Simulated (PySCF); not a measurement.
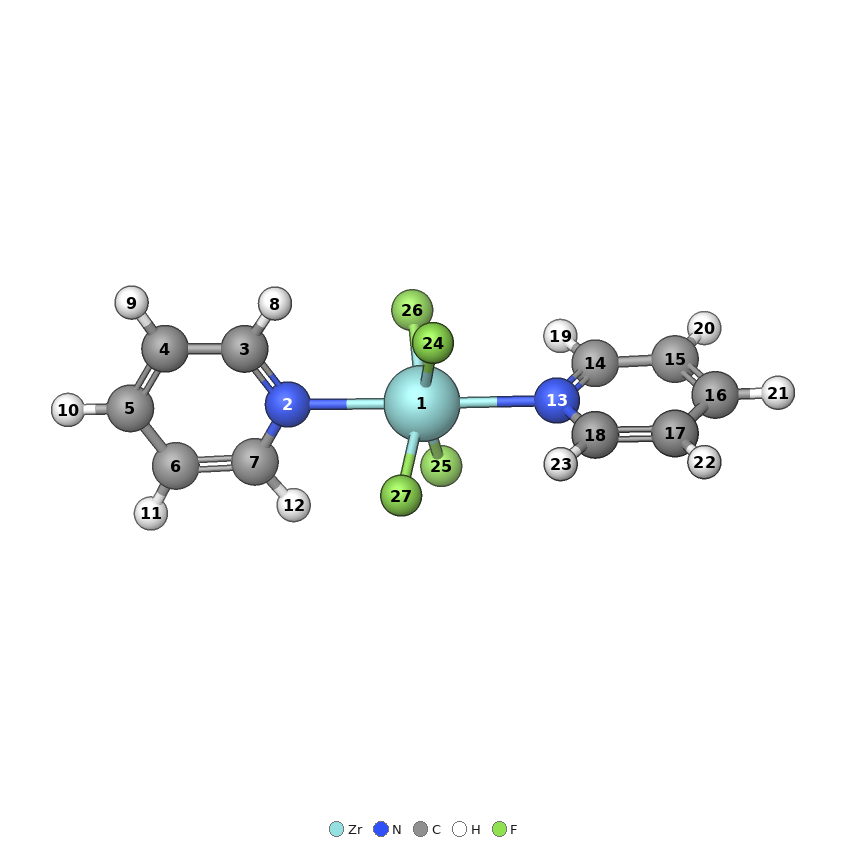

The atoms are numbered. Charge 0, singlet. The geometry was computed by an optimisation with PBE0-D3(BJ)/def2-SVP. No frequency run is at hand to confirm it as a minimum.

> How are the neighbours of atom 6 arranged?

C6 has 3 neighbours (C5 at 1.39, C7 at 1.39, H11 at 1.09 Å); the arrangement is trigonal planar.

> Describe the coordination of atom 13.

N13 has 3 neighbours (Zr1 at 2.35, C14 at 1.34, C18 at 1.34 Å); the arrangement is trigonal planar.

> What is the geometry at C18?

C18 has 3 neighbours (N13 at 1.34, C17 at 1.39, H23 at 1.09 Å); the arrangement is trigonal planar.

> What is the geometry at C3?

C3 has 3 neighbours (N2 at 1.34, C4 at 1.39, H8 at 1.09 Å); the arrangement is trigonal planar.

> What is the dihedral angle C14–N13–C18–C17?

0° in size, that is syn (eclipsed).

Run time: the PBE0-D3(BJ)/def2-SVP geometry optimisation behind this (27 atoms in its input) took 6.5 min of wall time on 2 threads of AMD EPYC 9R45, with a peak memory of 3 GiB. The host was shared, so the time is rough.
